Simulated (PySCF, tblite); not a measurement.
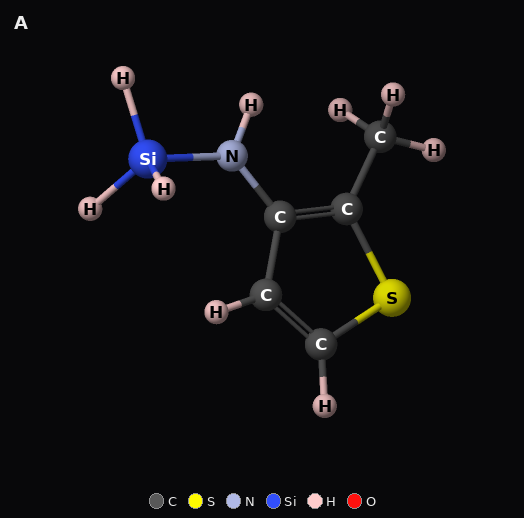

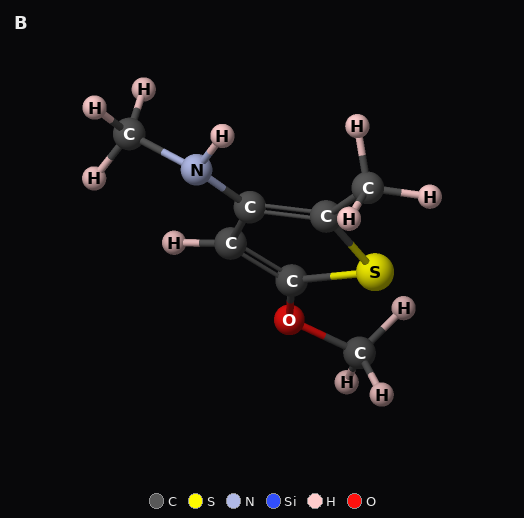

Two related species, optimised with GFN2-xTB; properties computed with PySCF 2.14.0. Both: charge 0, singlet.

> What are A and B?

A is C5H9NSSi (Cc1sccc1N[SiH3]), B is C7H11NOS (CNc1cc(OC)sc1C).

Compare them. With PBE0/pcSseg-1: dipole moment (D), HOMO–LUMO gap (eV), HOMO energy (Kohn–Sham orbital) (eV), shielding of N (ppm), Hirshfeld charge of N (e), IAO charge of N (e). With GFN2-xTB: mean N–C length (Å), mean N–H length (Å).

```json
{"quantity": "dipole moment (D)", "A": "1.32", "B": "0.99"}
{"quantity": "HOMO–LUMO gap (eV)", "A": "5.56", "B": "5.60"}
{"quantity": "HOMO energy (Kohn–Sham orbital) (eV)", "A": "−5.64", "B": "−5.13"}
{"quantity": "shielding of N (ppm)", "A": "216.4", "B": "198.8"}
{"quantity": "Hirshfeld charge of N (e)", "A": "−0.22", "B": "−0.14"}
{"quantity": "IAO charge of N (e)", "A": "−0.62", "B": "−0.35"}
{"quantity": "mean N–C length (Å)", "A": "1.381", "B": "1.417"}
{"quantity": "mean N–H length (Å)", "A": "1.008", "B": "1.011"}
```

Each is one conformer, and GFN2-xTB frequency runs at these geometries show minima.

The geometry is semi-empirical. Around Si such bond lengths and angles can be off by a tenth of an ångström or more and by several degrees, and values that hang on the shape move with them.

Wall time of the runs with 17 to 21 atoms in the input: PBE0/pcSseg-1 NMR shielding in PySCF (2 runs), 34 to 51 s each. They ran on one thread of Arm Neoverse V1. Each time covers all that its run computed. The hosts were shared, so the times are rough.
